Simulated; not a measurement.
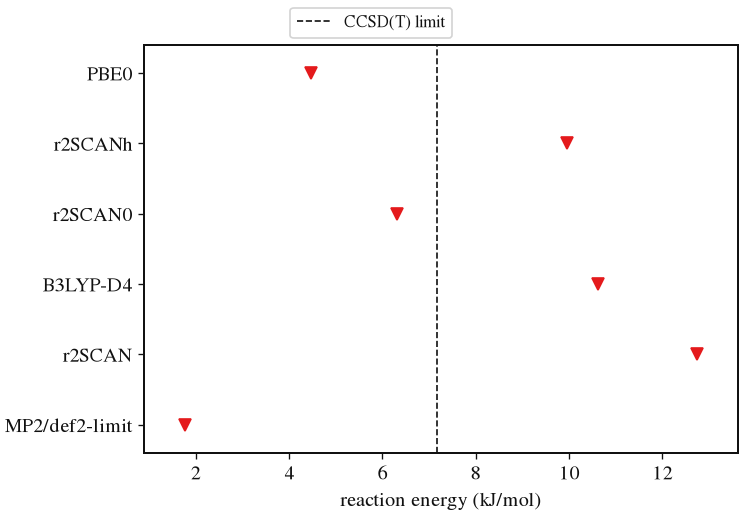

Electronic reaction energy of SnHOF ([OH][Sn][F]) [singlet] + H₂S (S) → SnH₂SO ([OH][Sn][SH]) [singlet] + HF (F) (SMILES in brackets) at several levels (functionals in def2-TZVPP unless a basis is named), isolated molecules at PBE0-D4 triple-zeta geometries, minima by their frequencies, no zero-point or thermal terms. The line is frozen-core CCSD(T) at the basis limit (MP2 extrapolated from triple and quadruple zeta, plus CCSD(T) less MP2 in a smaller set). No dispersion term is added to PBE0, r2SCANh, r2SCAN0 and r2SCAN. Core potentials past Kr.

Q: What range do the values span, the line included?

A: From 1.8 kJ/mol (MP2/def2-limit) to 12.7 kJ/mol (r2SCAN).

Q: Which level comes closest to the line (CCSD(T) limit), and which misses most?

A: Closest r2SCAN0 (6.3 kJ/mol), against 7.2 kJ/mol; farthest r2SCAN (12.7 kJ/mol).

Note: outer-core shells are correlated without core-valence functions, which makes the correlated values less sure; spin-orbit coupling is left out, and with Sn it can shift these values.
